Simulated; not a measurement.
# As3I2: one candidate structure, part 3 of 3

Where does As3I2 go from the start given, anti-A-type sesquioxide type (P-3m1, No. 164)?

DFT PBE, scalar-relativistic, plane waves, PAW. Earlier steps stand in the parts before.

**4. Relaxing cell and atoms**

The input, input.yaml:

```yaml
crystal:
  lattice:
    - [4.0365442398, 0.0, 0.0]
    - [-2.0182721199, 3.4957498552, 0.0]
    - [0.0, 0.0, 10.8754215277]
  atoms:
    - { symbol: As, position: [0.0, 0.0, 0.0] }
    - { symbol: As, position: [0.3333333333, 0.6666666667, 0.5553766786] }
    - { symbol: As, position: [0.6666666667, 0.3333333333, 0.4446233214] }
    - { symbol: I, position: [0.3333333333, 0.6666666667, 0.1666314916] }
    - { symbol: I, position: [0.6666666667, 0.3333333333, 0.8333685084] }
basis:
  ecutwfc: 420
kpoints:
  mp_grid: { grid: [12, 12, 4] }
hamiltonian:
  xc: pbe
scf:
  occupations: { method: gaussian, width: 0.1 }
output:
  forces: true
  stress: true
  eigenvalues: true
relax:
  adjacent_minimum: "off"
  f_tol: 0.01
  max_steps: 80
  cell: { stress_tol: 0.05 }
```

On the command line:

```
$ dft run input.yaml --threads 1 --pin off --max-ram 2560MiB --backend cpu --events-out ev --progress --plain --runs-dir out
```

What it wrote:

```text
Warning: RAYON_NUM_THREADS=1 ignored (pool sized by the plan → 1); use --threads N
Engine: dft, aarch64-unknown-linux-gnu
Pseudopotentials: kind: paw
Pseudopotential: As, paw, valence charge 15, recommended cutoff 420 eV (normal), As.paw
Pseudopotential: I, paw, valence charge 17, recommended cutoff 420 eV (normal), I.paw
Functional definition: PBE
  parameter kappa = 0.804
  parameter beta = 0.06672455060314922
  exchange = pbe_x(kappa = kappa, mu = beta*pi^2/3)
  correlation = pbe_c(beta = beta)
Crystal: 5 atoms, lattice volume = 153.460 Å³
Basis set: ecut = 420 eV, 3037 PW (Γ), exchange–correlation on 54×54×150 points (8 copies of the dense FFT grid, shifted against one another)
Bands: 48, of which v1, the nominal top of the filled ones, is band 40 counted from 1 (39 counted from 0)
Symmetry: 12 space group operations
Space group: P-3m1 (ITA 164), of the structure as read, at distance tolerance 5.4e-5 Å
k-points: 69 of 576
Non-local potential: As, projectors of the file, l = 0: 2, l = 1: 2, l = 2: 3, l = 3: 1
Non-local potential: I, projectors of the file, l = 0: 2, l = 1: 2, l = 2: 2, l = 3: 2
PAW form: soft (Blöchl's): semilocal exchange-correlation on the pseudo side does not see the compensation charge
PAW one-centre angular grid: As, 590 points (default); XC on 64 Gauss nodes
PAW one-centre angular grid: I, 590 points (default); XC on 64 Gauss nodes
Initial density: superposition of atomic densities (neutral atoms: chi_scale 0, normalization atom), corrected by the library's trained network
Initial wavefunctions: pseudopotential atomic-orbital guess
Functional: x = pbe(κ = 0.804, μ = 0.2195149727645171), c = pbe(β = 0.06672455060314922)
SCF iter   1: F=—  HF=-29593.066042 eV  |F-HF|=—  |Δ(HF+E_count)|=         —  Δρ=3.76e-3  dr2=1.71e-1  ethr=1.77e-3  ⟨swp⟩=9.0  Hψ=13936  notcnv=0
preconditioner: auto → LDOS  [metal: Δε(μ)=0.007 eV  Ē_g=9.284 eV  σ=0.100 eV  W_gap=0.04  n_scr=38 (ndim 8)  ℏωp=16.1 eV  f_vac=0.051  D(μ)=5.17/eV (n_scr^D=38)  β→1.0]
SCF iter   2: F=—  HF=-29593.053661 eV  |F-HF|=—  |Δ(HF+E_count)|=   1.24e-2  Δρ=1.86e-3  dr2=3.16e-2  ethr=2.17e-4  ⟨swp⟩=1.0  Hψ=3868  notcnv=0  defer=19
SCF iter   3: F=—  HF=-29593.051431 eV  |F-HF|=—  |Δ(HF+E_count)|=   2.23e-3  Δρ=1.15e-3  dr2=4.42e-3  ethr=4.00e-5  ⟨swp⟩=2.0  Hψ=5910  notcnv=0  defer=20
SCF iter   4: F=—  HF=-29593.050419 eV  |F-HF|=—  |Δ(HF+E_count)|=   1.01e-3  Δρ=3.85e-4  dr2=4.67e-4  ethr=5.60e-6  ⟨swp⟩=2.0  Hψ=5907  notcnv=0  defer=20
SCF iter   5: F=—  HF=-29593.050357 eV  |F-HF|=—  |Δ(HF+E_count)|=   6.23e-5  Δρ=2.53e-4  dr2=3.06e-4  ethr=5.92e-7  ⟨swp⟩=2.0  Hψ=5858  notcnv=0  defer=20
SCF iter   6: F=—  HF=-29593.050300 eV  |F-HF|=—  |Δ(HF+E_count)|=   5.72e-5  Δρ=6.69e-5  dr2=1.19e-5  ethr=3.88e-7  ⟨swp⟩=2.0  Hψ=5874  notcnv=0  defer=20
SCF iter   7: F=—  HF=-29593.050277 eV  |F-HF|=—  |Δ(HF+E_count)|=   2.28e-5  Δρ=1.07e-5  dr2=3.22e-7  ethr=1.51e-8  ⟨swp⟩=2.0  Hψ=5950  notcnv=0  defer=20
SCF iter   8: F=-29593.050277 eV  HF=-29593.050277 eV  |F-HF|=6.39e-9  |Δ(HF+E_count)|=   3.07e-9  Δρ=3.97e-6  dr2=3.03e-8  ethr=1.27e-10  ⟨swp⟩=12.2  Hψ=16415  notcnv=0
SCF 1 converged in 8 iterations: F = -29593.050277 eV  dr2 = 3.03e-8
relax step   1: F+E_penalty+E_count = -29593.05027676 eV  Δ(F+E_penalty+E_count) = +0.000e0 eV  max|allowed force component| = 7.030e-2 eV/Å  Δτ_max = 0.0000 Å  P = +0.069 GPa  Ω = 153.460 Å³  (8 SCF iters, dr2 threshold 1.00e-7 eV, accepted)
Crystal: 5 atoms, lattice volume = 153.218 Å³
Basis set: ecut = 420 eV, 3049 PW (Γ), exchange–correlation on 54×54×150 points (8 copies of the dense FFT grid, shifted against one another)
Initial density: handed on by an earlier stage of this run
Initial wavefunctions: those handed on with the density
iter 1 solved again at ethr=3.35e-6 eV; its pass at ethr=3.10e-3 eV (dr2=2.65e-3 eV) is discarded
SCF iter   1: F=—  HF=-29593.053172 eV  |F-HF|=—  |Δ(HF+E_count)|=         —  Δρ=8.02e-4  dr2=2.75e-3  ethr=3.35e-6  ⟨swp⟩=2.3  Hψ=16807  notcnv=0
preconditioner: auto → LDOS  [metal: Δε(μ)=0.017 eV  Ē_g=9.273 eV  σ=0.100 eV  W_gap=0.09  n_scr=38 (ndim 8)  ℏωp=16.2 eV  f_vac=0.051  D(μ)=5.04/eV (n_scr^D=38)  β→1.0]
SCF iter   2: F=—  HF=-29593.052978 eV  |F-HF|=—  |Δ(HF+E_count)|=   1.94e-4  Δρ=1.97e-4  dr2=2.75e-4  ethr=3.35e-6  ⟨swp⟩=1.1  Hψ=3317  notcnv=0
SCF iter   3: F=—  HF=-29593.052949 eV  |F-HF|=—  |Δ(HF+E_count)|=   2.89e-5  Δρ=1.02e-4  dr2=6.78e-5  ethr=3.48e-7  ⟨swp⟩=1.9  Hψ=4226  notcnv=0
SCF iter   4: F=—  HF=-29593.052944 eV  |F-HF|=—  |Δ(HF+E_count)|=   5.29e-6  Δρ=4.47e-5  dr2=5.72e-6  ethr=8.58e-8  ⟨swp⟩=2.8  Hψ=5933  notcnv=0
SCF iter   5: F=—  HF=-29593.052943 eV  |F-HF|=—  |Δ(HF+E_count)|=   1.50e-6  Δρ=2.23e-5  dr2=2.46e-6  ethr=7.24e-9  ⟨swp⟩=2.1  Hψ=6070  notcnv=0
SCF iter   6: F=-29593.052942 eV  HF=-29593.052942 eV  |F-HF|=1.93e-7  |Δ(HF+E_count)|=   3.29e-7  Δρ=1.05e-5  dr2=2.21e-7  ethr=4.68e-10  ⟨swp⟩=5.5  Hψ=16162  notcnv=0
SCF 2 converged in 6 iterations: F = -29593.052942 eV  dr2 = 2.21e-7
relax step   2: F+E_penalty+E_count = -29593.05294202 eV  Δ(F+E_penalty+E_count) = -2.665e-3 eV  max|allowed force component| = 1.106e-1 eV/Å  Δτ_max = 0.0146 Å  P = -0.028 GPa  Ω = 153.218 Å³  energy of the carried Pulay correction = +2.767e-5 eV  (6 SCF iters, dr2 threshold 3.69e-7 eV, accepted)
Crystal: 5 atoms, lattice volume = 153.929 Å³
iter 1 solved again at ethr=1.37e-6 eV; its pass at ethr=3.10e-3 eV (dr2=1.08e-3 eV) is discarded
SCF iter   1: F=—  HF=-29593.055293 eV  |F-HF|=—  |Δ(HF+E_count)|=         —  Δρ=3.77e-4  dr2=1.07e-3  ethr=1.37e-6  ⟨swp⟩=2.1  Hψ=17375  notcnv=0
preconditioner: auto → LDOS  [metal: Δε(μ)=0.005 eV  Ē_g=9.265 eV  σ=0.100 eV  W_gap=0.03  n_scr=38 (ndim 8)  ℏωp=16.1 eV  f_vac=0.051  D(μ)=5.17/eV (n_scr^D=38)  β→1.0]
SCF iter   2: F=—  HF=-29593.055190 eV  |F-HF|=—  |Δ(HF+E_count)|=   1.03e-4  Δρ=1.20e-4  dr2=1.31e-4  ethr=1.35e-6  ⟨swp⟩=1.0  Hψ=3315  notcnv=0
SCF iter   3: F=—  HF=-29593.055171 eV  |F-HF|=—  |Δ(HF+E_count)|=   1.97e-5  Δρ=7.14e-5  dr2=1.47e-5  ethr=1.65e-7  ⟨swp⟩=2.3  Hψ=4619  notcnv=0
SCF iter   4: F=—  HF=-29593.055168 eV  |F-HF|=—  |Δ(HF+E_count)|=   2.88e-6  Δρ=2.55e-5  dr2=1.40e-6  ethr=1.86e-8  ⟨swp⟩=2.0  Hψ=6056  notcnv=0
SCF iter   5: F=—  HF=-29593.055168 eV  |F-HF|=—  |Δ(HF+E_count)|=   1.67e-7  Δρ=1.38e-5  dr2=9.81e-7  ethr=6.33e-10  ⟨swp⟩=8.1  Hψ=14996  notcnv=0
SCF iter   6: F=-29593.055167 eV  HF=-29593.055168 eV  |F-HF|=3.39e-7  |Δ(HF+E_count)|=   8.51e-8  Δρ=7.94e-6  dr2=3.73e-7  ethr=6.33e-10  ⟨swp⟩=3.0  Hψ=10674  notcnv=0
SCF 3 converged in 6 iterations: F = -29593.055167 eV  dr2 = 3.73e-7
relax step   3: F+E_penalty+E_count = -29593.05516726 eV  Δ(F+E_penalty+E_count) = -2.225e-3 eV  max|allowed force component| = 5.782e-2 eV/Å  Δτ_max = 0.0062 Å  P = -0.098 GPa  Ω = 153.929 Å³  energy of the carried Pulay correction = -5.330e-5 eV  (6 SCF iters, dr2 threshold 5.00e-7 eV, accepted)
[... from here on, the SCF cycles and remarks between the steps are left out ...]
relax step   4: F+E_penalty+E_count = -29593.05696776 eV  Δ(F+E_penalty+E_count) = -1.801e-3 eV  max|allowed force component| = 3.503e-3 eV/Å  Δτ_max = 0.0057 Å  P = -0.045 GPa  Ω = 154.191 Å³  energy of the carried Pulay correction = -8.304e-5 eV  (6 SCF iters, dr2 threshold 2.09e-7 eV, accepted)
relax step   5: F+E_penalty+E_count = -29593.05740294 eV  Δ(F+E_penalty+E_count) = -4.352e-4 eV  max|allowed force component| = 5.196e-3 eV/Å  Δτ_max = 0.0033 Å  P = -0.020 GPa  Ω = 153.908 Å³  energy of the carried Pulay correction = -5.093e-5 eV  (7 SCF iters, dr2 threshold 1.26e-8 eV, accepted)
relax step   6: F+E_penalty+E_count = -29593.05816887 eV  Δ(F+E_penalty+E_count) = -7.659e-4 eV  max|allowed force component| = 1.094e-2 eV/Å  Δτ_max = 0.0095 Å  P = -0.020 GPa  Ω = 153.276 Å³  energy of the carried Pulay correction = +2.098e-5 eV  (10 SCF iters, accepted)
relax step   7: F+E_penalty+E_count = -29593.06563478 eV  Δ(F+E_penalty+E_count) = -7.466e-3 eV  max|allowed force component| = 5.008e-2 eV/Å  Δτ_max = 0.0195 Å  P = -0.103 GPa  Ω = 152.022 Å³  energy of the carried Pulay correction = +1.645e-4 eV  (9 SCF iters, dr2 threshold 7.48e-9 eV, accepted)
relax step   8: F+E_penalty+E_count = -29593.06763047 eV  Δ(F+E_penalty+E_count) = -1.996e-3 eV  max|allowed force component| = 2.367e-1 eV/Å  Δτ_max = 0.0693 Å  P = -0.076 GPa  Ω = 147.345 Å³  energy of the carried Pulay correction = +7.105e-4 eV  (7 SCF iters, dr2 threshold 1.92e-7 eV, accepted)
relax step   9: F+E_penalty+E_count = -29593.07769491 eV  Δ(F+E_penalty+E_count) = -1.006e-2 eV  max|allowed force component| = 6.973e-2 eV/Å  Δτ_max = 0.0605 Å  P = +0.026 GPa  Ω = 150.793 Å³  energy of the carried Pulay correction = +3.064e-4 eV  (8 SCF iters, dr2 threshold 5.00e-7 eV, accepted)
relax step  10: F+E_penalty+E_count = -29593.08686643 eV  Δ(F+E_penalty+E_count) = -9.172e-3 eV  max|allowed force component| = 1.015e-2 eV/Å  Δτ_max = 0.0104 Å  P = +0.013 GPa  Ω = 150.057 Å³  energy of the carried Pulay correction = +3.919e-4 eV  (6 SCF iters, dr2 threshold 3.72e-7 eV, accepted)
relax step  11: F+E_penalty+E_count = -29593.08700001 eV  Δ(F+E_penalty+E_count) = -1.336e-4 eV  max|allowed force component| = 7.074e-3 eV/Å  Δτ_max = 0.0025 Å  P = +0.002 GPa  Ω = 150.282 Å³  energy of the carried Pulay correction = +3.658e-4 eV  (7 SCF iters, dr2 threshold 1.51e-8 eV, accepted)
relax step  12: F+E_penalty+E_count = -29593.08815224 eV  Δ(F+E_penalty+E_count) = -1.152e-3 eV  max|allowed force component| = 7.578e-3 eV/Å  Δτ_max = 0.0000 Å  P = +0.025 GPa  Ω = 150.282 Å³  stress off target by 5.97e-2 GPa  SCF on the basis re-selected at this cell (its energy is not comparable with the rows above)  (8 SCF iters)
relax step  13: F+E_penalty+E_count = -29593.08832548 eV  Δ(F+E_penalty+E_count) = -1.732e-4 eV  max|allowed force component| = 3.350e-3 eV/Å  Δτ_max = 0.0102 Å  P = +0.011 GPa  Ω = 151.052 Å³  energy of the carried Pulay correction = -9.290e-5 eV  (7 SCF iters, dr2 threshold 8.91e-9 eV, accepted)
relax step  14: F+E_penalty+E_count = -29593.08828397 eV  Δ(F+E_penalty+E_count) = +4.151e-5 eV  max|allowed force component| = 2.192e-2 eV/Å  Δτ_max = 0.0028 Å  P = -0.024 GPa  Ω = 151.307 Å³  energy of the carried Pulay correction = -1.235e-4 eV  (8 SCF iters, rejected (line search))
relax step  15: F+E_penalty+E_count = -29593.08832534 eV  Δ(F+E_penalty+E_count) = +1.345e-7 eV  max|allowed force component| = 1.383e-3 eV/Å  Δτ_max = 0.0008 Å  P = +0.001 GPa  Ω = 151.153 Å³  energy of the carried Pulay correction = -1.051e-4 eV  (8 SCF iters, accepted)
iter 1 solved again at ethr=4.57e-7 eV; its pass at ethr=3.10e-3 eV (dr2=3.61e-4 eV) is discarded
SCF iter   1: F=—  HF=-29593.086606 eV  |F-HF|=—  |Δ(HF+E_count)|=         —  Δρ=2.29e-4  dr2=1.79e-6  ethr=4.57e-7  ⟨swp⟩=3.0  Hψ=21608  notcnv=0
preconditioner: auto → LDOS  [metal: Δε(μ)=0.013 eV  Ē_g=9.289 eV  σ=0.100 eV  W_gap=0.07  n_scr=38 (ndim 8)  ℏωp=16.3 eV  f_vac=0.048  D(μ)=3.82/eV (n_scr^D=26)  β→1.0]
SCF iter   2: F=—  HF=-29593.088431 eV  |F-HF|=—  |Δ(HF+E_count)|=   1.83e-3  Δρ=4.73e-6  dr2=5.91e-8  ethr=2.26e-9  ⟨swp⟩=2.0  Hψ=5068  notcnv=0
SCF iter   3: F=—  HF=-29593.088431 eV  |F-HF|=—  |Δ(HF+E_count)|=   4.09e-8  Δρ=1.55e-6  dr2=9.70e-9  ethr=7.48e-11  ⟨swp⟩=2.0  Hψ=5334  notcnv=0
SCF iter   4: F=—  HF=-29593.088431 eV  |F-HF|=—  |Δ(HF+E_count)|=   5.92e-9  Δρ=9.86e-7  dr2=2.63e-9  ethr=1.23e-11  ⟨swp⟩=2.1  Hψ=5906  notcnv=0
SCF iter   5: F=—  HF=-29593.088431 eV  |F-HF|=—  |Δ(HF+E_count)|=   1.60e-9  Δρ=3.65e-7  dr2=9.40e-10  ethr=3.33e-12  ⟨swp⟩=2.0  Hψ=6042  notcnv=0
SCF iter   6: F=—  HF=-29593.088431 eV  |F-HF|=—  |Δ(HF+E_count)|=  6.62e-10  Δρ=1.19e-7  dr2=1.04e-10  ethr=1.19e-12  ⟨swp⟩=3.0  Hψ=6138  notcnv=0
SCF iter   7: F=-29593.088431 eV  HF=-29593.088431 eV  |F-HF|=0.00e0  |Δ(HF+E_count)|=    0.00e0  Δρ=4.10e-8  dr2=8.39e-12  ethr=1.00e-12  ⟨swp⟩=6.1  Hψ=13287  notcnv=0
SCF 16 converged in 7 iterations: F = -29593.088431 eV  dr2 = 8.39e-12
relax step  16: F+E_penalty+E_count = -29593.08843136 eV  Δ(F+E_penalty+E_count) = -1.060e-4 eV  max|allowed force component| = 1.367e-3 eV/Å  Δτ_max = 0.0000 Å  P = +0.001 GPa  Ω = 151.153 Å³  stress off target by 5.84e-3 GPa  SCF on the basis re-selected at this cell (its energy is not comparable with the rows above)  (7 SCF iters)
basis re-selected at this cell: Δ(F+E_penalty+E_count) = -1.060e-4 eV, ΔP = -0.000 GPa vs the last step (what re-selecting the basis moved, of the pressure what is left beyond the Pulay correction that the steps carried, after the strain that the cell walked since its last selection, with what the two solves' SCF thresholds leave and, on support functions, any second-order correction that the steps lacked; it is no measure of the basis error at this ecutwfc). This SCF's stress stands 5.84e-3 GPa from its target on what of the cell is left free (relax.cell.stress_tol is 5.00e-2 GPa) and its largest allowed force component is 1.37e-3 eV/Å (relax.f_tol is 1.00e-2 eV/Å): within both
SCF converged after 7 iterations
Free energy (F): -29593.088431 eV
Harris-Foulkes:  -29593.088431 eV  (|F-HF|=0.00e0)
Internal energy: -29593.069318 eV  (E = F + TS)
E sigma→0 (E₀):  -29593.078875 eV
Entropy (-TS):   -0.019113 eV (-3.823 meV/atom)
Fermi energy:    8.305498 eV
--- Per-component energies (eV) ---
  E_band       = -1545.293856
  E_kinetic    = 680.915532
  E_local      = -9744.258905  (includes V_loc(G=0)·N_el)
  E_nonlocal   = -2196.633727
  E_hartree    = 5166.637426
  E_xc         = -491.526713
  E_vxc        = -491.542589  (∫ρ·V_xc dr)
  E_paw        = -15132.064440  (= ΣΔE_a)
  E_vpaw       = -127.049054  (= ΣTr[D̂ρ^β])
  E_aug_tail   = -0.000001  (compensation charges beyond the density's cutoff)
  E_ewald      = -7876.138490
  E_smearing   = -0.019113  (= −TS)
  E_closure    = 0.000000  (closes the sum)
  Σ components = -29593.088431   (vs F -29593.088431, Δ=0.00e0)
--- Forces (eV/Å), atoms counted from 1 ---
  atom   1  As    -0.00000000    -0.00000000     0.00000000
  atom   2  As     0.00000000     0.00000000     0.00136747
  atom   3  As     0.00000000    -0.00000000    -0.00136747
  atom   4  I     -0.00000000     0.00000000    -0.00066207
  atom   5  I      0.00000000    -0.00000000     0.00066207
  max |Σ_I F_I| component: 1.45e-19 eV/Å
--- Stress (GPa, compression-positive) ---
       -0.001749      -0.000000       0.000000
       -0.000000      -0.001749       0.000000
        0.000000       0.000000       0.005840
  P = ⅓ Tr σ = 0.0008 GPa (0.008 kbar)
--- Band table (eV; the first three rows and the last of 69) ---
  k-point 0: bands = ["-37.8709", "-37.8708", "-37.8502", "-37.8502", "-37.8502", "-37.8502", "-37.8009", "-37.8009", "-37.8009", "-37.8009", "-28.8451", "-28.8287", "-28.8287", "-28.7881", "-28.7881", "-27.8838", "-27.8838", "-27.8544", "-27.8544", "-27.8072", "-27.7955", "-27.7955", "-27.7677", "-27.7567", "-27.7567", "-6.8227", "-5.9807", "-5.5736", "-2.5397", "0.2029", "3.6249", "5.3200", "6.2777", "6.2777", "6.6905", "6.6905", "6.8668", "6.8668", "7.9387", "8.2698", "8.7511", "8.7511", "9.4028", "10.2933", "10.2933", "12.7426", "14.6372", "14.6787"]
  k-point 1: bands = ["-37.8709", "-37.8708", "-37.8502", "-37.8502", "-37.8502", "-37.8502", "-37.8009", "-37.8009", "-37.8009", "-37.8009", "-28.8451", "-28.8287", "-28.8287", "-28.7881", "-28.7881", "-27.8838", "-27.8838", "-27.8544", "-27.8544", "-27.8072", "-27.7955", "-27.7955", "-27.7677", "-27.7567", "-27.7567", "-6.8206", "-5.9966", "-5.5563", "-2.5533", "0.2372", "3.4970", "5.5382", "6.2750", "6.2750", "6.7096", "6.7096", "6.8490", "6.8490", "7.5864", "8.5052", "8.7540", "8.7540", "9.4181", "10.2920", "10.2920", "12.7727", "14.4125", "14.6458"]
  k-point 2: bands = ["-37.8709", "-37.8708", "-37.8502", "-37.8502", "-37.8502", "-37.8502", "-37.8009", "-37.8009", "-37.8009", "-37.8009", "-28.8451", "-28.8286", "-28.8286", "-28.7881", "-28.7881", "-27.8837", "-27.8837", "-27.8544", "-27.8544", "-27.8072", "-27.7955", "-27.7955", "-27.7677", "-27.7567", "-27.7567", "-6.8184", "-6.0114", "-5.5400", "-2.5668", "0.2722", "3.3843", "5.7713", "6.2723", "6.2723", "6.7352", "6.7352", "6.8245", "6.8245", "7.3150", "8.6270", "8.7568", "8.7568", "9.4353", "10.2907", "10.2907", "12.8053", "14.3173", "14.4590"]
  k-point 68: bands = ["-37.8691", "-37.8691", "-37.8510", "-37.8509", "-37.8509", "-37.8509", "-37.7991", "-37.7991", "-37.7990", "-37.7990", "-28.8439", "-28.8294", "-28.8294", "-28.7869", "-28.7869", "-27.8864", "-27.8425", "-27.8425", "-27.8257", "-27.8163", "-27.8127", "-27.8127", "-27.7760", "-27.7760", "-27.7600", "-5.0235", "-5.0235", "-3.0554", "-2.5734", "-2.5734", "2.6948", "2.8579", "2.8579", "3.3187", "4.3672", "4.3672", "4.9855", "5.6967", "5.6967", "8.3340", "8.3340", "9.0216", "9.5354", "11.8039", "11.8039", "14.6717", "15.4140", "15.4140"]
--- Relaxed structure (14 steps of the walk, 13 accepted, 2 SCFs on fresh bases) ---
  F+E_penalty+E_count = -29593.08843136 eV   max|allowed force component| = 1.367e-3 eV/Å   (the final SCF, on the basis selected at the relaxed cell)
  cell:  # Å, volume = 151.1532 Å³
    - [3.7977409033525675, -7.219162492491367e-32, 2.772127771567596e-17]
    - [-1.8988704516762838, 3.2889400992945865, -6.930319428918965e-18]
    - [7.468779295675638e-17, 2.1560508684381234e-17, 12.101414574541968]
  atoms:
    - { symbol: As, position: [3.972241886404665e-34, -1.602301791308392e-33, 1.5950861964829764e-20] }
    - { symbol: As, position: [0.33333333333333337, 0.6666666666666667, 0.5554068059457898] }
    - { symbol: As, position: [0.6666666666666667, 0.33333333333333337, 0.4445931940542102] }
    - { symbol: I, position: [0.33333333333333337, 0.6666666666666667, 0.16974826843701402] }
    - { symbol: I, position: [0.6666666666666667, 0.33333333333333337, 0.8302517315629862] }
```

Run time: 8.2 min. Hardware: 1 thread of Arm Neoverse V2, shared host; peak memory 0.64 GiB.

Step by step:

```csv
step,energy from step 1 (eV/cell),largest force component (eV/Å),pressure (GPa),volume (Å³)
1,0.0000,0.0703,0.07,153.46
2,-0.0027,0.1106,-0.03,153.22
3,-0.0049,0.0578,-0.10,153.93
4,-0.0067,0.0035,-0.05,154.19
5,-0.0071,0.0052,-0.02,153.91
6,-0.0079,0.0109,-0.02,153.28
7,-0.0154,0.0501,-0.10,152.02
8,-0.0174,0.2367,-0.08,147.34
9,-0.0274,0.0697,0.03,150.79
10,-0.0366,0.0102,0.01,150.06
11,-0.0367,0.0071,0.00,150.28
12,-0.0379,0.0076,0.02,150.28
13,-0.0380,0.0034,0.01,151.05
14,-0.0380,0.0219,-0.02,151.31
15,-0.0380,0.0014,0.00,151.15
16,-0.0382,0.0014,0.00,151.15
```

Step 1 is the start. Steps 12, 16 each repeat the geometry before them on a plane-wave basis chosen anew, so the energy can jump there without any move. Step 14 was tried and not accepted.

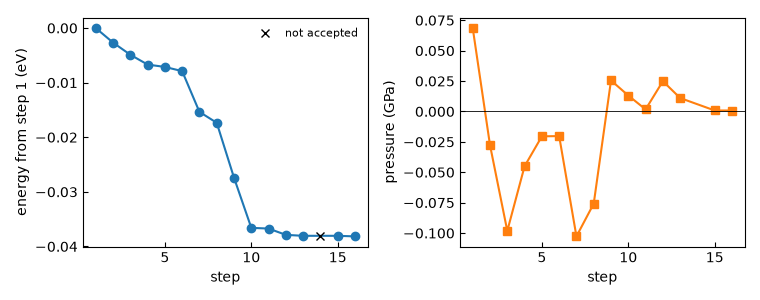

Energy and pressure along the relaxation.

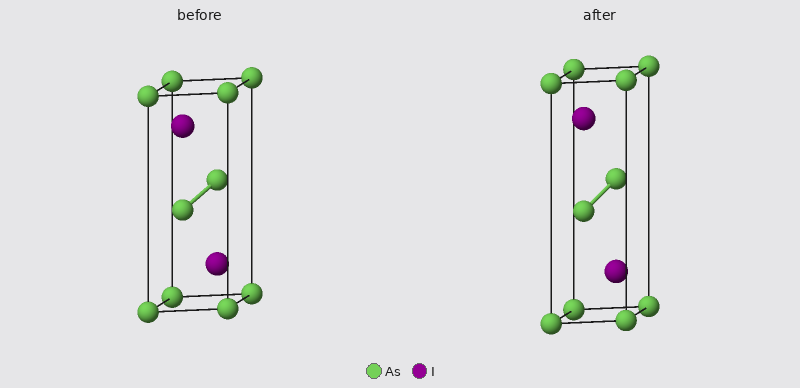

The structure before (left) and after (right) the relaxation, drawn at the same scale.

|  | before | after | change |
| --- | --- | --- | --- |
| a (Å) | 4.037 | 3.798 | -5.9 % |
| b (Å) | 4.037 | 3.798 | -5.9 % |
| c (Å) | 10.875 | 12.101 | +11.3 % |
| volume (Å³/atom) | 30.69 | 30.23 | -1.5 % |
| shortest distance (Å) | 2.623 | 2.570 | -2.0 % |
| space group (0.01 Å) | P-3m1 | P-3m1 | same |

Forces and stress were held to the start's 12 operations: a distortion of lower symmetry was not tested.

**5. Results**

The summary covers parts 1 to 3. Changes of volume or cell count from the first structure of part 1.

Formation energies count from the elements, computed with the same settings in runs not shown here.

```
                          quantity                                                                        value
                              cell  a = 3.798 Å, b = 3.798 Å, c = 12.101 Å, α = 90.00°, β = 90.00°, γ = 120.00°
                       space group                                                              P-3m1 (No. 164)
                            volume                                                                30.23 Å³/atom
                   gap on the mesh                                                                 none (metal)
formation energy from the elements                                                               +0.229 eV/atom
```

What this shows: The space group stayed P-3m1, and from the first guess the volume went from 28.83 to 30.23 Å³/atom. The formation energy of +0.23 eV/atom is positive, so the elements lie lower than this structure; another structure of the compound can lie lower. Spin-orbit coupling is left out for I. Spin polarisation is off in the runs that give these values; a magnetic solution could lie lower. Layers here are held mostly by dispersion, which this level lacks, so their spacing and the stiffness across them are unreliable there.
